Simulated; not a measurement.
BFH₂

Input

```
crystal:
  periodic: [false, false, false]
  atoms:
    - { symbol: B, position_ang: [-0.235639, 0.0, -0.829389] }
    - { symbol: F, position_ang: [1.129277, 0.0, 1.28932] }
    - { symbol: H, position_ang: [1.70332, 0.0, 0.55232] }
    - { symbol: H, position_ang: [-1.360658, 0.0, -0.29855] }
basis:
  gaussian: { orbitals: def2-TZVP }
hamiltonian:
  xc: pbe
relax:
  f_tol: 0.03
  max_steps: 50
output:
  orbitals: {}
```

Command:

```sh
dft run input.yaml --threads 1 --pin off --max-ram 2048MiB --backend cpu --events-out ev --progress --plain --runs-dir out
```

The fields are those of the run's last geometry, not of the input's.

Theory: RKS PBE/def2-TZVP.

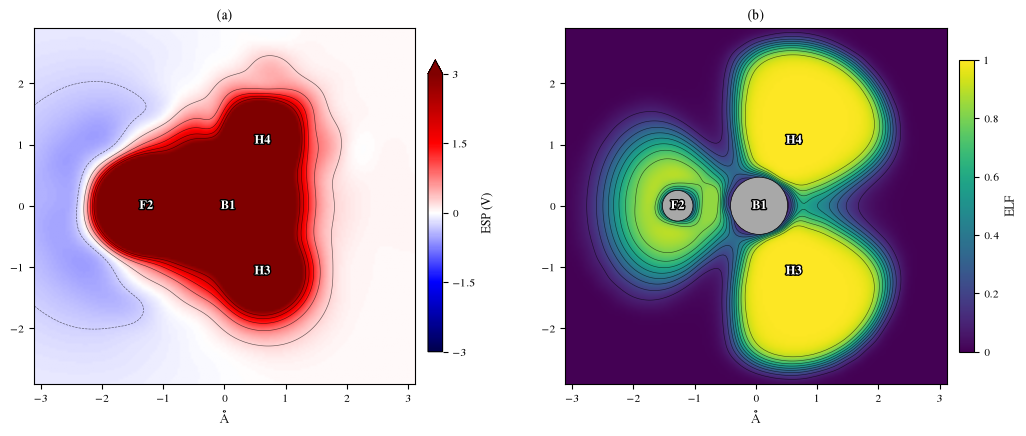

Figure 1. (a) electrostatic potential; (b) ELF on the molecular plane. Grey discs cover the atomic cores in the ELF map.

What does the map show?

The section cuts through B, F and H sites.
B–F (1.33 Å): the ELF peaks at about 0.85 between the atoms; a shared but strongly polarised pair.
B–H (1.20 Å): the ELF climbs to about 1 towards the hydrogen, as it does in any bond to H: a covalent bond by its length.
The ELF also peaks beside F2, away from the bonds: lone-pair regions.
In this plane, outside the dense part of the molecule, the potential is most negative (−0.6 V) near F2.

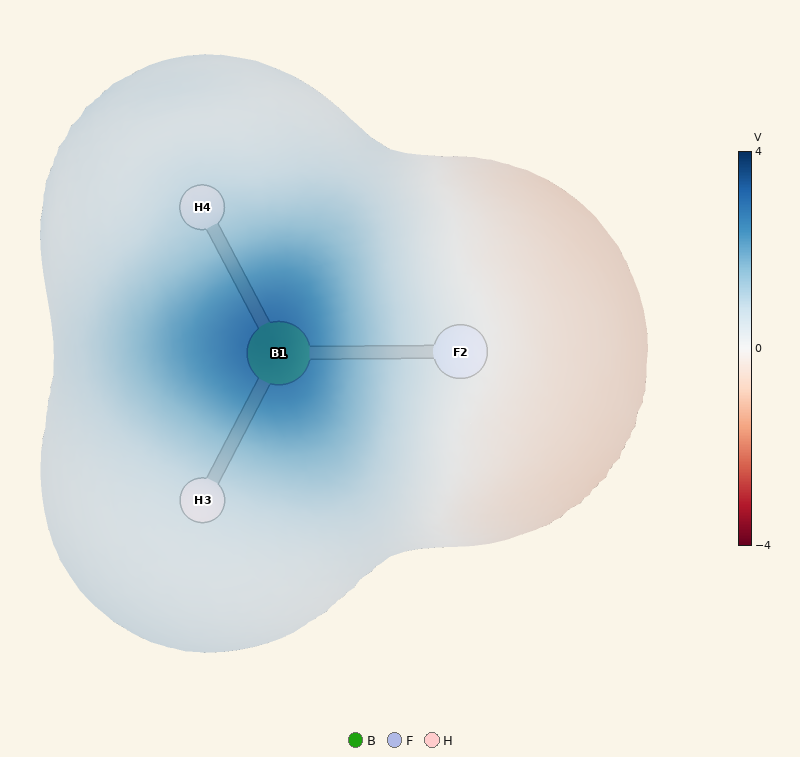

Figure 2. The electrostatic potential painted on the density surface at 0.004 e/bohr³, seen across its widest extent; the colour scale runs from red (negative) to blue (positive).

Which sites attract a positive test charge, and which a negative one?

A positive charge is drawn to the negative regions and a negative charge to the positive ones. The most negative region (about −0.6 V) lies over F2, the most positive (about +3.0 V) over B1.

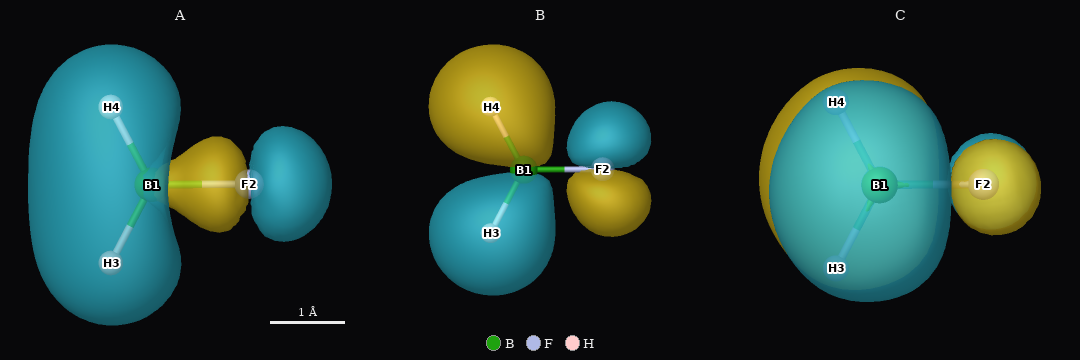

Figure 3. Three frontier orbitals at ±0.1 Å⁻³ᐟ² (yellow and cyan are the two phases), in no order.

Order the three orbitals by energy and name them.

A is the HOMO−1 (−10.91 eV). By Hirshfeld shares it lies mainly on B1 (about 40 %), F2 (about 20 %), H3 (about 20 %) and H4 (about 20 %); it is symmetric in the molecular plane (an in-plane orbital: σ, lone-pair or in-plane π type). B is the HOMO (−7.77 eV). Its weight (Hirshfeld) is mainly on B1 (about 30 %), F2 (about 25 %), H3 (about 20 %) and H4 (about 20 %); it is symmetric in the molecular plane (an in-plane orbital: σ, lone-pair or in-plane π type). C is the LUMO (−2.27 eV). Its weight (Hirshfeld) is mainly on B1 (about 70 %), F2 (about 15 %), H3 (about 10 %) and H4 (about 10 %); it changes sign across the molecular plane (π type).

What is the HOMO–LUMO gap?

5.50 eV between the orbital energies.

Run time: the PBE/def2-TZVP relaxation behind this (4 atoms in its input) took 6.8 s (wall time) on one thread of Intel Xeon 6975P-C (Granite Rapids), with a peak memory of 0.13 GiB. The host was shared with other jobs. The program was a development build.
